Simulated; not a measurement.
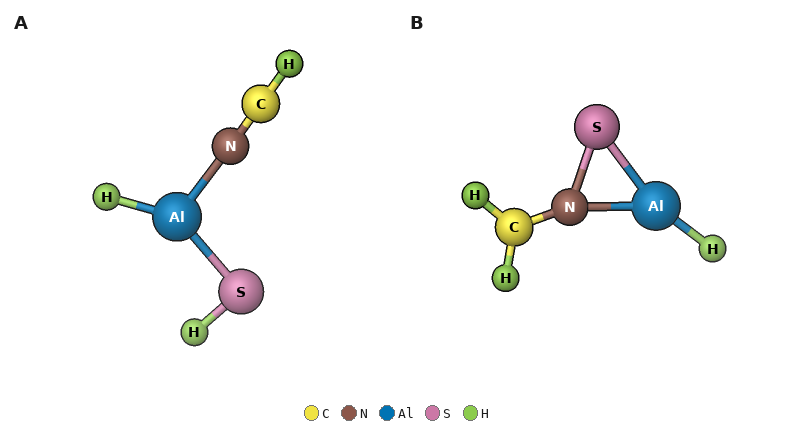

2 stationary structures of one formula. Charge +1, singlet. Geometries: PBE-D4/def2-SVP. Electronic energies: PBE-D4/def2-SVP, without zero-point energy. No frequency run is at hand to confirm each as a minimum. Each is one conformer, not always the lowest.

Rank them by energy, lowest first.

Answer. A is lowest (Cs); B lies 18.9 kcal/mol above it (Cs).

Of two timed runs behind this (inputs of 7 atoms), the shorter needed 7 s of wall time and the longer 20 s, on 2 threads of Arm Neoverse V2. The hosts were shared, and the program was a development build.
